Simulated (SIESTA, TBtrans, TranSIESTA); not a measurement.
# Green-function transport: 3 layers of Pt in Ir(111), on the host's in-plane sites (relaxed at zero bias, lead layers held), part 3 of 4

Aim: the current through 3 layers of Pt in Ir(111), on the host's in-plane sites (relaxed at zero bias, lead layers held) as the bias grows, with the potential solved under bias. The current runs along the third cell vector; the first and last atoms are layers of the leads.

SIESTA 5.4.2, TranSIESTA 5.4.2 and TBtrans 5.4.2; LDA, numerical atomic orbitals (DZP), PseudoDojo norm-conserving files converted to PSML; Green functions with half-infinite leads (the session's first sound run).

So far, conductance (G₀): step 5 (transmission at zero bias, case first run) 0.868. Also open channels of the lead: step 5 1.69.

### 6. Self-consistent junction under bias, bias 0.1 V

This step: LDA, numerical atomic orbitals (DZP), PseudoDojo norm-conserving files converted to PSML; open system by non-equilibrium Green functions (TranSIESTA 5.4.2).

The lower lead's level is set to +0.05 eV and the upper one's to -0.05 eV. The run starts from the density of the voltage before, since a large jump in bias often fails to converge.

The input, DEV.fdf:

```
SystemLabel DEV
NumberOfAtoms 15
NumberOfSpecies 2
%block ChemicalSpeciesLabel
  1 77 Ir
  2 78 Pt
%endblock ChemicalSpeciesLabel
LatticeConstant 1.0 Ang
%block LatticeVectors
  2.736503 0.000000 0.000000
  1.368252 2.369881 0.000000
  0.000000 0.000000 34.048341
%endblock LatticeVectors
AtomicCoordinatesFormat Ang
%block AtomicCoordinatesAndAtomicSpecies
  0.000000 0.000000 1.117173 1
  1.368252 0.789960 3.351518 1
  2.736503 1.579921 5.585864 1
  0.000000 0.000000 7.833848 1
  1.368252 0.789960 10.078796 1
  2.736503 1.579921 12.292516 1
  -0.000000 0.000000 14.608639 2
  1.368252 0.789960 17.024168 2
  2.736503 1.579921 19.439702 2
  0.000000 -0.000000 21.755824 1
  1.368252 0.789960 23.969544 1
  2.736503 1.579921 26.214493 1
  0.000000 0.000000 28.462477 1
  1.368252 0.789960 30.696822 1
  2.736503 1.579921 32.931168 1
%endblock AtomicCoordinatesAndAtomicSpecies
XC.Functional LDA
XC.Authors PW92
PAO.BasisSize DZP
PAO.EnergyShift 0.01 Ry
PAO.SplitNorm 0.15
Mesh.Cutoff 300 Ry
ElectronicTemperature 300 K
Spin non-polarized
MaxSCFIterations 120
SCF.MustConverge true
SCF.DM.Tolerance 0.002
SCF.H.Tolerance 0.03 eV
TS.SCF.DM.Tolerance 0.0001
TS.SCF.H.Tolerance 3.675e-04 Ry
SCF.Mixer.Method Pulay
SCF.Mixer.Weight 0.05
SCF.Mixer.History 4
WriteMullikenPop 1
%block kgrid.MonkhorstPack
  10 0 0 0.0
  0 10 0 0.0
  0 0 2 0.0
%endblock kgrid.MonkhorstPack
%block TS.Elecs
  Left
  Right
%endblock TS.Elecs
%block TS.Elec.Left
  HS ELEC.TSHS
  DM-init bulk
  chemical-potential Left
  semi-inf-direction -A3
  electrode-position 1
  bulk true
  Eta 0.0001 eV
  Out-of-core true
  tbt.Out-of-core false
%endblock TS.Elec.Left
%block TS.Elec.Right
  HS ELEC.TSHS
  DM-init bulk
  chemical-potential Right
  semi-inf-direction +A3
  electrode-position end -1
  bulk true
  Eta 0.0001 eV
  Out-of-core true
  tbt.Out-of-core false
%endblock TS.Elec.Right
%block TS.ChemPots
  Left
  Right
%endblock TS.ChemPots
%block TS.ChemPot.Left
  mu V/2
  contour.eq
    begin
      C-Left
      T-Left
    end
%endblock TS.ChemPot.Left
%block TS.Contour.C-Left
  part circle
  from -120.0 eV + V/2 to -10 kT + V/2
  points 40
  method g-legendre
%endblock TS.Contour.C-Left
%block TS.Contour.T-Left
  part tail
  from prev to inf
  points 10
  method g-fermi
%endblock TS.Contour.T-Left
%block TS.ChemPot.Right
  mu -V/2
  contour.eq
    begin
      C-Right
      T-Right
    end
%endblock TS.ChemPot.Right
%block TS.Contour.C-Right
  part circle
  from -120.0 eV - V/2 to -10 kT - V/2
  points 40
  method g-legendre
%endblock TS.Contour.C-Right
%block TS.Contour.T-Right
  part tail
  from prev to inf
  points 10
  method g-fermi
%endblock TS.Contour.T-Right
TS.Elecs.Neglect.Principal true
TS.Contours.Eq.Pole 2.5 eV
%block TS.Contours.nEq
  neq
%endblock TS.Contours.nEq
%block TS.Contour.nEq.neq
  part line
  from -|V|/2 - 5 kT to |V|/2 + 5 kT
  delta 0.02 eV
  method mid-rule
%endblock TS.Contour.nEq.neq
Diag.ParallelOverK true
SaveElectrostaticPotential true
DM.UseSaveDM true
SolutionMethod transiesta
TS.Voltage 0.1 eV
TS.SCF.dQ.Converge false
TS.Contours.nEq.Eta 0.005 eV
```

The run is started by

```bash
$ OMP_NUM_THREADS=1 mpirun -n 4 siesta DEV.fdf > main.scf0.1.out
```

The log of the run:

```text
[set-up: chosen lines alone; mixer, timer, moment and ruler lines and repeats of a warning are left out throughout]
                           *  WELCOME TO SIESTA  *
reinit: Reading from file DEV.fdf
reinit: System Label: DEV
Semicore shell(s) with  8 electrons included in the valence for Ir
Semicore shell(s) with  8 electrons included in the valence for Pt
# WARNING: This information might be incomplete!
siesta: System type = bulk
initatomlists: Number of atoms, orbitals, and projectors:     15   285   480
redata: Spin configuration                          = none
redata: Mesh Cutoff                                 =   300.0000 Ry
redata: Max. number of SCF Iter                     =      120
Total number of electrons:   258.000000
siesta: k-grid: Number of k-points = 116
Electrode: Left has very few k-points in the semi-infinite direction, at least 20 is recommended.
ts: Voltage                                         =    0.1000 Volts
ts: Electronic temperature                          =  300.000000 K
ts: Solution method                                 =    BTD
ts:           >> Electrodes <<
ts: >> Left
ts:   Semi-infinite direction for electrode         = negative wrt. E3
ts:   Chemical shift                                =    0.050000 eV
ts:   Electronic temperature                        =  300.000000 K
ts:   Bulk H, S in electrode region                 =    T
ts: >> Right
ts:   Semi-infinite direction for electrode         = positive wrt. E3
ts:   Chemical shift                                =   -0.050000 eV
ts:   Electronic temperature                        =  300.000000 K
ts:   Bulk H, S in electrode region                 =    T
ts:            >> Residual contour <<
ts:    Number of poles                              =   16
ts:    Number of poles                              =   16
ts:          >> Equilibrium contour <<
ts:         >> non-Equilibrium contour <<
 Left principal cell is perfect!
 Right principal cell is perfect!
Attempting to read DM, EDM from TSDE file... Succeeded...
                     *  WELCOME TO TRANSIESTA  *
InitMesh: MESH = 30 x 30 x 360 = 324000
InitMesh: Mesh cutoff (required, used) =   300.000   308.969 Ry
[...]
transiesta: Charge distribution, target =    258.00000
Total charge                  [Q]  :    257.99343
Device                        [D]  :    155.44240
Left                          [E1] :    50.42541
Left                 / device [C1] :     0.56279
Right                         [E2] :    50.42541
Right                / device [C2] :     0.56283
Other                         [O]  :      0.57459
Excess charge                [dQ]  : -6.56785E-03
ts-q:         D        E1        C1        E2        C2         dQ
ts-q:   155.422    50.425     0.587    50.425     0.538 -0.274E-01
[...]
iscf     Eharris(eV)        E_KS(eV)     FreeEng(eV)     dDmax    Ef(eV) dHmax(eV)
ts-scf:    1   -54373.408735   -54373.939276   -54373.939276  0.015424 -2.550336  5.096152
ts-q:   156.151    50.425     0.377    50.425     0.692  0.646E+00
ts-scf:    2   -54157.993459   -54308.926191   -54308.926191  0.141518 -2.550336102.961538
ts-q:   155.164    50.425     0.551    50.425     0.556 -0.304E+00
ts-scf:    3   -54363.979269   -54372.567142   -54372.567142  0.117080 -2.550336 18.215769
ts-q:   155.447    50.425     0.570    50.425     0.555 -0.205E-02
ts-scf:    4   -54374.892072   -54374.171976   -54374.171976  0.017704 -2.550336  1.732317
ts-q:   155.438    50.425     0.570    50.425     0.562 -0.480E-02
ts-scf:    5   -54374.375301   -54374.291277   -54374.291277  0.004517 -2.550336  1.043856
ts-q:   155.443    50.425     0.565    50.425     0.559 -0.777E-02
ts-scf:    6   -54373.992442   -54374.148251   -54374.148251  0.003694 -2.550336  0.717877
ts-q:   155.449    50.425     0.570    50.425     0.566  0.108E-01
ts-scf:    7   -54374.530960   -54374.357038   -54374.357038  0.005208 -2.550336  2.448306
ts-q:   155.440    50.425     0.565    50.425     0.559 -0.109E-01
ts-scf:    8   -54373.874771   -54374.153091   -54374.153091  0.005254 -2.550336  0.322646
ts-q:   155.444    50.425     0.566    50.425     0.561 -0.352E-02
ts-scf:    9   -54374.288936   -54374.217312   -54374.217312  0.001137 -2.550336  0.121284
ts-q:   155.433    50.425     0.563    50.425     0.561 -0.176E-01
ts-scf:   10   -54374.049381   -54374.143374   -54374.143374  0.002175 -2.550336  0.422049
[... cut ...]
[...]
ts-q:   155.442    50.425     0.564    50.425     0.562 -0.651E-02
ts-scf:   30   -54374.192670   -54374.193739   -54374.193739  0.000039 -2.550336  0.015351
ts-q:   155.443    50.425     0.564    50.425     0.562 -0.616E-02
[... further lines left out ...]
ts-q:   155.442    50.425     0.564    50.425     0.561 -0.645E-02
ts-scf:   48   -54374.193873   -54374.193135   -54374.193135  0.000076 -2.550336  0.020958
ts-q:   155.444    50.425     0.565    50.425     0.561 -0.474E-02
ts-scf:   49   -54374.203384   -54374.197347   -54374.197347  0.000215 -2.550336  0.101658
ts-q:   155.442    50.425     0.564    50.425     0.562 -0.635E-02
ts-scf:   50   -54374.191072   -54374.195178   -54374.195178  0.000219 -2.550336  0.036765
ts-q:   155.442    50.425     0.564    50.425     0.561 -0.655E-02
ts-scf:   51   -54374.183145   -54374.189298   -54374.189298  0.000172 -2.550336  0.053771
ts-q:   155.442    50.425     0.564    50.425     0.561 -0.735E-02
ts-scf:   52   -54374.182604   -54374.186440   -54374.186440  0.000173 -2.550336  0.052770
ts-q:   155.442    50.425     0.565    50.425     0.561 -0.652E-02
ts-scf:   53   -54374.202907   -54374.194222   -54374.194222  0.000195 -2.550336  0.091986
ts-q:   155.443    50.425     0.565    50.425     0.561 -0.602E-02
ts-scf:   54   -54374.200167   -54374.196942   -54374.196942  0.000171 -2.550336  0.026808
ts-q:   155.442    50.425     0.564    50.425     0.561 -0.711E-02
ts-scf:   55   -54374.180297   -54374.189265   -54374.189265  0.000222 -2.550336  0.024996
ts-q:   155.445    50.425     0.565    50.425     0.562 -0.289E-02
ts-scf:   56   -54374.224798   -54374.204773   -54374.204773  0.000293 -2.550336  0.156457
ts-q:   155.443    50.425     0.564    50.425     0.561 -0.623E-02
ts-scf:   57   -54374.171097   -54374.189883   -54374.189883  0.000403 -2.550336  0.076813
ts-q:   155.442    50.425     0.564    50.425     0.561 -0.646E-02
ts-scf:   58   -54374.195592   -54374.192878   -54374.192878  0.000178 -2.550336  0.003311
ts-q:   155.442    50.425     0.564    50.425     0.561 -0.646E-02
ts-scf:   59   -54374.192820   -54374.192850   -54374.192850  0.000008 -2.550336  0.002838
SCF Convergence by DM+H criterion
max |DM_out - DM_in|         :     0.0000080614
max |H_out - H_in|      (eV) :     0.0028375525
     Q(TS) - Q(dev)          :    -0.0064595635
SCF cycle converged after 59 iterations
[...]
siesta: E_KS(eV) =           -48189.5895
[...]
Max    1.012686    constrained
[...]
Max    1.012686    constrained
[...]
transiesta: Charge distribution, target =    258.00000
Total charge                  [Q]  :    257.99354
Device                        [D]  :    155.44229
Left                          [E1] :    50.42541
Left                 / device [C1] :     0.56443
Right                         [E2] :    50.42541
Right                / device [C2] :     0.56141
Other                         [O]  :      0.57459
Excess charge                [dQ]  : -6.45956E-03
[...]
siesta: Final energy (eV):
siesta:  Band Struct. =   -8562.618474
siesta:       Kinetic =   13516.179245
siesta:       Hartree =    6190.232388
siesta:         Edftu =       0.000000
siesta:       Eso     =       0.000000
siesta:    Ext. field =       0.000000
siesta:         Exch. =   -8145.293358
siesta:         Corr. =    -731.351885
siesta:     Bulk bias =       0.000000
siesta:   Exch.-corr. =   -8876.645243
siesta:  Ion-electron =  -27995.420197
siesta:       Ion-ion =  -31023.935708
siesta:       Ekinion =       0.000000
siesta: D3 dispersion =       0.000000
siesta:         Total =  -48189.589515
ts:         E-dN  =       0.263136
ts:     Band Stru =   -5171.737134
ts:       Kinetic =    8287.819305
ts:      Ion-elec =  -28951.663592
ts:         Total =  -54374.192850
siesta:         Fermi =      -2.550336
siesta: Atomic forces (eV/Ang):
siesta:      1   -0.000000    0.000000   -0.008577
siesta:      2   -0.000122   -0.000338    0.071276
siesta:      3   -0.000117   -0.001025   -0.682177
siesta:      4    0.000378    0.002363    0.838573
siesta:      5   -0.000671   -0.001010    0.067523
siesta:      6   -0.002067   -0.007469    0.030084
siesta:      7   -0.002095   -0.001922    0.048298
siesta:      8   -0.000659   -0.000967   -0.002437
siesta:      9    0.001801    0.003476   -0.035526
siesta:     10    0.003706    0.008497   -0.038701
siesta:     11   -0.000520   -0.002480   -0.081697
siesta:     12   -0.000288   -0.002081   -1.012686
siesta:     13    0.000526    0.002607    0.863874
siesta:     14    0.000123    0.000348   -0.071473
siesta:     15    0.000001   -0.000001   -0.024928
siesta: ----------------------------------------
siesta:    Tot   -0.000003   -0.000002   -0.038574
[...]
WARNING: BASIS_ENTHALPY and BASIS_HARRIS_ENTHALPY files are deprecated. They will be removed in future releases.
[...]
Mulliken Atomic Populations:
Atom #   charge [q] valence [e]  Species
     1    -0.000000   17.000000  Ir
     2    -0.000163   17.000163  Ir
     3     0.005245   16.994755  Ir
     4    -0.005491   17.005491  Ir
     5     0.004434   16.995566  Ir
     6     0.104698   16.895302  Ir
     7    -0.100237   18.100237  Pt
     8    -0.010481   18.010481  Pt
     9    -0.100130   18.100130  Pt
    10     0.105066   16.894934  Ir
    11     0.004556   16.995444  Ir
    12    -0.007627   17.007627  Ir
    13     0.006757   16.993243  Ir
    14    -0.000167   17.000167  Ir
    15     0.000000   17.000000  Ir
--------------------
 Total     0.006460
[...]
Job completed
Job completed
```

Run time: 9.1 min. Hardware: 4 MPI ranks of Arm Neoverse V1, shared host; peak memory 0.87 GiB.

Numbers from this step:

```
excess charge of the open region : -0.00646 e
```

Electrostatic, planar mean. Potential energy less that at 0 V, bias 0.1 V against z:

| z (Å) | potential energy less that at 0 V, bias 0.1 V (eV) |
| --- | --- |
| 0.0 | 0.0500 |
| 2.5 | 0.0506 |
| 5.0 | 0.0513 |
| 7.5 | 0.0262 |
| 10.0 | 0.0197 |
| 12.5 | 0.0233 |
| 15.0 | 0.0120 |
| 17.5 | 0.00129 |
| 20.0 | -0.0209 |
| 22.5 | -0.0245 |
| 25.0 | -0.0196 |
| 27.5 | -0.0520 |
| 30.0 | -0.0509 |
| 32.5 | -0.0506 |

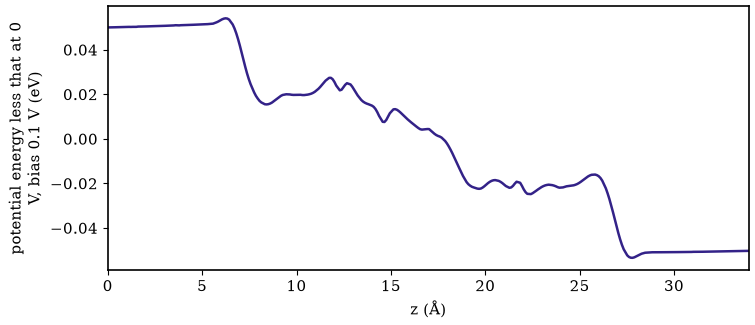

Potential energy less that at 0 V, bias 0.1 V, plotted against z.

The open region is not held to a fixed charge; it ends 0.0065 electron under neutrality, which is small. Over a third of the bias falls in the electrode layers or within 2 Å of them; a longer scattering region was not tried.

### 7. Transmission and current under bias, bias 0.1 V

This step: LDA, numerical atomic orbitals (DZP), PseudoDojo norm-conserving files converted to PSML; open system by non-equilibrium Green functions (TBtrans 5.4.2).

The transmission is formed anew from the Hamiltonian under bias, and the current is its integral weighted by the difference of the leads' Fermi functions.

The input, TBT.fdf:

```
TS.Voltage 0.1 eV
%block TBT.k
  18 0 0 0.0
  0 18 0 0.0
  0 0 1 0.0
%endblock TBT.k
%block TBT.Contour.line
  from -1.02 eV to 1.02 eV
  delta 0.04 eV
  method mid-rule
%endblock TBT.Contour.line
TBT.T.Bulk true
TBT.DOS.Gf true
TBT.T.Eig 0
TBT.Elecs.Eta 0.0001 eV
%include DEV.fdf
```

The run is started by

```bash
$ OMP_NUM_THREADS=1 mpirun -n 4 tbtrans TBT.fdf > main.tbt0.1.out
```

The log of the run:

```text
[set-up: chosen lines alone; mixer, timer, moment and ruler lines and repeats of a warning are left out throughout]
                           *  WELCOME TO TBtrans  *
reinit: Reading from file TBT.fdf
reinit: System Label: DEV
tbt: Number of transport k-points = 164
tbt: Electronic temperature (reference)             =  300.0000 K
tbt: Voltage                                        =    0.1000 Volts
tbt:           >> Electrodes <<
tbt: >> Left
tbt:   Chemical shift                               =    0.050000 eV
tbt:   Electronic temperature                       =  300.000000 K
tbt:   Electrode self-energy imaginary Eta          =  0.1000E-03 eV
tbt: >> Right
tbt:   Chemical shift                               =   -0.050000 eV
tbt:   Electronic temperature                       =  300.000000 K
tbt:   Electrode self-energy imaginary Eta          =  0.1000E-03 eV
ts:              >> TBtrans contour <<
 Left principal cell is perfect!
 Right principal cell is perfect!
Region (9): [A]-device
  [ 4 -- 12 ]
  [ 1 -- 3 ]
  [ 4 -- 5 ]
  [ 13 -- 15 ]
  [ 11 -- 12 ]
Region (5): [TRI] device region
tbt: [memory] sum of electrode and sparse: 7.859 MB
tbt: Estimated file size of DEV.TBT.nc: 9.199 MB
[...]
Currents (ensure entire Fermi function window):
Left -> Right, V [V] / I [A]: 0.100000     V / 0.329753E-05 A
Left -> Right, V [V] / P [W]: 0.100000     V / -.168878E-06 W
```

It took 58 s on 4 MPI ranks; peak memory 0.19 GiB.

This step gave:

```
transmission at the Fermi level : 0.8590
current                         : 6.60e-6 A, both spins
```

One spin; bias 0.1 V. The transmission by energy, zero at the mean Fermi level:

| energy (eV) | transmission |
| --- | --- |
| -1.000 | 1.11 |
| -0.920 | 1.14 |
| -0.880 | 1.12 |
| -0.760 | 1.13 |
| -0.640 | 1.10 |
| -0.520 | 1.04 |
| -0.400 | 0.913 |
| -0.360 | 0.969 |
| -0.280 | 0.924 |
| -0.160 | 0.829 |
| -0.040 | 0.893 |
| 0.000 | 0.859 |
| 0.040 | 0.826 |
| 0.160 | 0.785 |
| 0.280 | 0.692 |
| 0.400 | 0.691 |
| 0.520 | 0.687 |
| 0.640 | 0.667 |
| 0.760 | 0.573 |
| 0.880 | 0.577 |
| 1.000 | 0.564 |

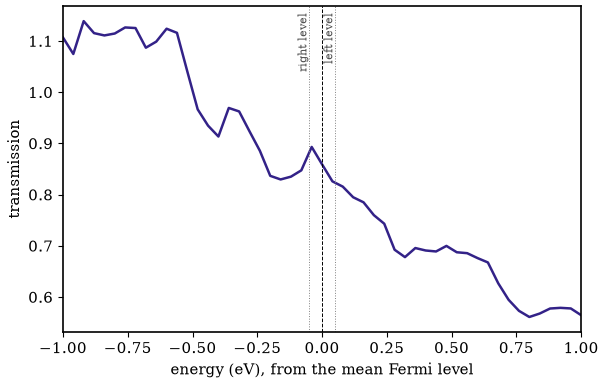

Transmission against energy.

The current is 6.60 μA for both spins, so I/V is 0.851 G0. TBtrans prints one spin, half of that. By hand: Landauer's sum over the window from -0.05 to 0.05 eV: T at five even points is 0.882, 0.880, 0.859, 0.838, 0.823, Simpson's rule gives a mean of 0.858, and I ≈ 77.48 µS × 0.858 × 0.1 V = 6.65 μA, with sharp Fermi edges.

### 8. The open system under bias, bias 0.2 V

This step: LDA, numerical atomic orbitals (DZP), PseudoDojo norm-conserving files converted to PSML; open system by non-equilibrium Green functions (TranSIESTA 5.4.2).

The bias moves on to 0.2 V from the last converged density.

DEV.fdf, as its differences from that of step 6:

```diff
@@ -139,3 +139,3 @@
 SolutionMethod transiesta
-TS.Voltage 0.1 eV
+TS.Voltage 0.2 eV
 TS.SCF.dQ.Converge false
```

The run is started by

```bash
$ OMP_NUM_THREADS=1 mpirun -n 4 siesta DEV.fdf > main.scf0.2.out
```

The log of the run:

```text
[...]
initatomlists: Number of atoms, orbitals, and projectors:     15   285   480
siesta: k-grid: Number of k-points = 116
ts: Voltage                                         =    0.2000 Volts
Attempting to read DM, EDM from TSDE file... Succeeded...
InitMesh: MESH = 30 x 30 x 360 = 324000
[...]
iscf     Eharris(eV)        E_KS(eV)     FreeEng(eV)     dDmax    Ef(eV) dHmax(eV)
[...]
ts-scf:  100   -54374.198026   -54374.185881   -54374.185881  0.000249 -2.550336  0.051998
ts-q:   155.442    50.425     0.566    50.425     0.560 -0.656E-02
[...]
ts-scf:  102   -54374.180404   -54374.178706   -54374.178706  0.000028 -2.550336  0.009408
ts-q:   155.442    50.425     0.566    50.425     0.560 -0.649E-02
ts-scf:  103   -54374.176374   -54374.177671   -54374.177671  0.000024 -2.550336  0.003914
[...]
SCF Convergence by DM+H criterion
max |DM_out - DM_in|         :     0.0000239034
max |H_out - H_in|      (eV) :     0.0039141596
     Q(TS) - Q(dev)          :    -0.0064932562
SCF cycle converged after 103 iterations
Total charge                  [Q]  :    257.99351
Excess charge                [dQ]  : -6.49326E-03
siesta:         Total =  -48189.574336
siesta:         Fermi =      -2.550336
Job completed
```

Elapsed: 16 min, on 4 MPI ranks; peak memory 0.87 GiB.

The potential energy less that at 0 V, bias 0.2 V oscillates, so the rows of the table below give means over windows of 2 Å about each position, cut where the curve ends. Its maxima inside the range that stand out by 2 % of the span (Å: eV): 6.2: 0.109, 11.7: 0.0510, 12.7: 0.0436, 15.2: 0.0143, 25.6: -0.0385. Its minima: 8.5: 0.0309, 12.3: 0.0358, 14.7: -0.00230, 22.2: -0.0518, 27.8: -0.110.

Electrostatic, planar mean. Potential energy less that at 0 V, bias 0.2 V against z; means over each step:

| z (Å) | potential energy less that at 0 V, bias 0.2 V (eV) |
| --- | --- |
| 0 | 0.100 |
| 2 | 0.102 |
| 4 | 0.103 |
| 6 | 0.104 |
| 8 | 0.0445 |
| 10 | 0.0395 |
| 12 | 0.0436 |
| 14 | 0.0164 |
| 16 | 0.00736 |
| 18 | -0.0130 |
| 20 | -0.0411 |
| 22 | -0.0478 |
| 24 | -0.0454 |
| 26 | -0.0494 |
| 28 | -0.105 |
| 30 | -0.104 |
| 32 | -0.102 |

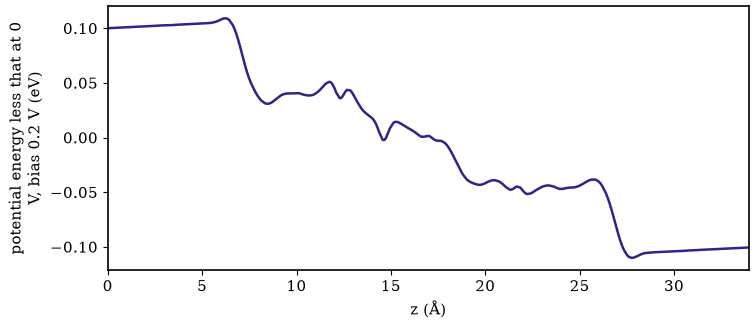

Potential energy less that at 0 V, bias 0.2 V, plotted against z.

The open region is not held to a fixed charge; it ends 0.0065 electron under neutrality, which is small. Over a third of the bias falls in the electrode layers or within 2 Å of them; a longer scattering region was not tried.

[end of part 3 of 4]

[Logs are printed without paths, hosts, clocks, repeated set-up lines and the standing remarks that a program may print on its own settings, such as how far it seeks lower states.]

[Hosts, paths, dates, database ids (printed as entryN), source tags and the programs' standing remarks are cut or masked in the printed files.]

[The hand estimate by Mott's formula is printed only where it lies within 25 % of the full integral.]
